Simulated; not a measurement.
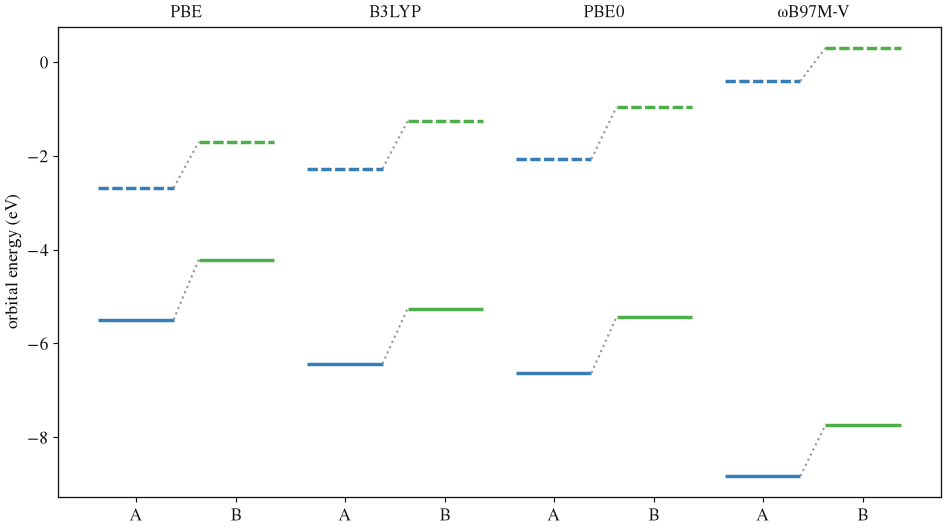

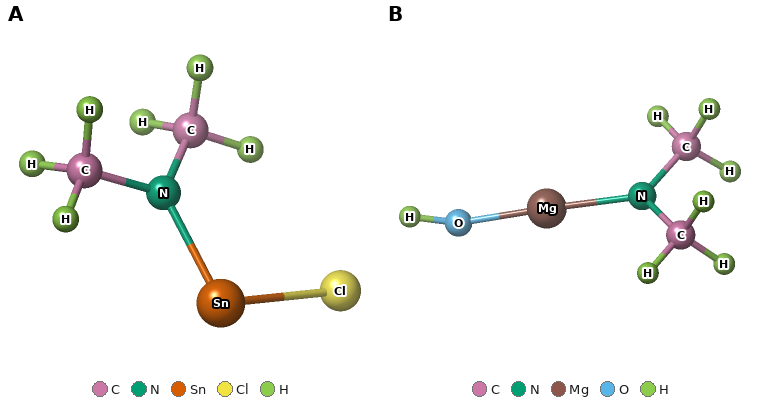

One change: A, C₂H₆ClNSn (SMILES C[N](C)[Sn][Cl]), becomes B, C₂H₇MgNO (SMILES C[N](C)[Mg][OH]). SnCl (bound through Sn) on N is replaced by MgHO (bound through Mg). HOMO (solid) and LUMO (dashed) computed in def2-TZVPP at PBE0-D4/def2-TZVP geometries, both minima by their frequencies, gas phase. Empty levels above zero depend strongly on the basis.

Q: What does the change do to HOMO and LUMO?

A: PBE: the HOMO rises by 1.27 eV, the LUMO rises by 0.98 eV, and the separation goes from 2.81 to 2.51 eV. B3LYP: the HOMO rises by 1.17 eV, the LUMO rises by 1.01 eV, and the separation goes from 4.16 to 4.00 eV. PBE0: the HOMO rises by 1.20 eV, the LUMO rises by 1.11 eV, and the separation goes from 4.56 to 4.47 eV. ωB97M-V: the HOMO rises by 1.09 eV, the LUMO rises by 0.70 eV, and the separation goes from 8.42 to 8.04 eV.

Q: Do the functionals agree on the effect?

A: They agree on the direction for both levels; the HOMO shift lies between 1.09 and 1.27 eV and the LUMO shift between 0.70 and 1.11 eV, while the separations themselves differ by up to 5.6 eV between functionals.

Note: core potentials past krypton; spin-orbit coupling is left out, and with Sn it can shift these values; one conformer of each flexible molecule.
